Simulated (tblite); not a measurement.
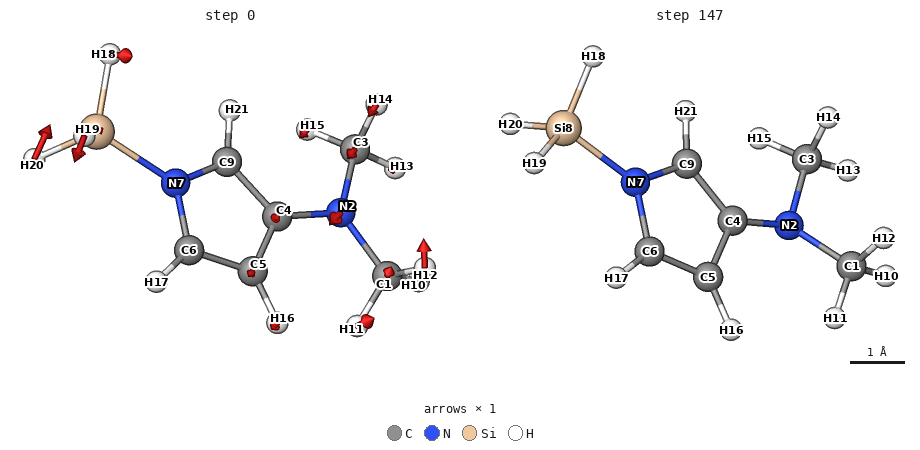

The structure of C₆H₁₂N₂Si before (left) and after (right) a relaxation, at one scale. The red arrows give the displacements, at their true length.

A ball-and-stick model, seen at a tilt.

These are results of GFN2-xTB geometry optimisation, gas phase (tblite 0.8.0), not measurements. 

Q: What changed between the two?

A: After 147 geometry steps the energy has fallen by 60.1 kJ/mol. H20 moves most after the best rigid fit: 0.78 Å. Largest moves by element: H 0.78 Å, N 0.41 Å, C 0.28 Å, Si 0.16 Å. Near-neighbour distances that change, for instance: N7–Si8 1.814 → 1.741 Å, C4–C5 1.370 → 1.426 Å, N7–C9 1.331 → 1.379 Å, C3–H13 1.135 → 1.090 Å. Among the angles between lasting bonds that change: C1–N2–C3 123.4° → 113.3°, N2–C1–H12 105.4° → 112.7°, N7–C9–H21 126.7° → 119.4°. Among other motions, torsion angles change about N7–Si8 by about 30°. Cost: 2 s on 1 thread of Arm Neoverse N1, with other jobs on the host.
